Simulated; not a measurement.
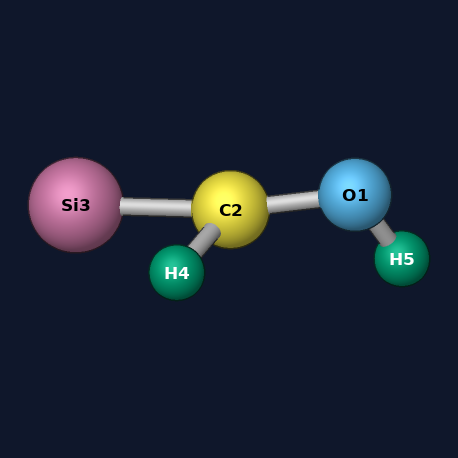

The questions are on Mulliken charges. Computed geometry: PBE0-D4/def2-TZVP optimisation. No frequency run is at hand to confirm it as a minimum. Level of theory: RKS PBE0-D4/def2-TZVP.

Which atom carries the highest charge (most positive or least negative)?

H5 (0.35 e).

And the lowest?

O1 (−0.38 e).

List the Mulliken charges.

| atom | value (e) |
| --- | --- |
| O1 | −0.38 |
| C2 | −0.04 |
| Si3 | −0.04 |
| H4 | 0.12 |
| H5 | 0.35 |

Mulliken values depend strongly on the basis set and can even reverse the polarity of a bond.

Time and hardware: the PBE0-D4/def2-TZVP run behind this (5 atoms in its input) needed 12 s (wall time) on 2 threads of Arm Neoverse V2. The host was shared, and the program was a development build.
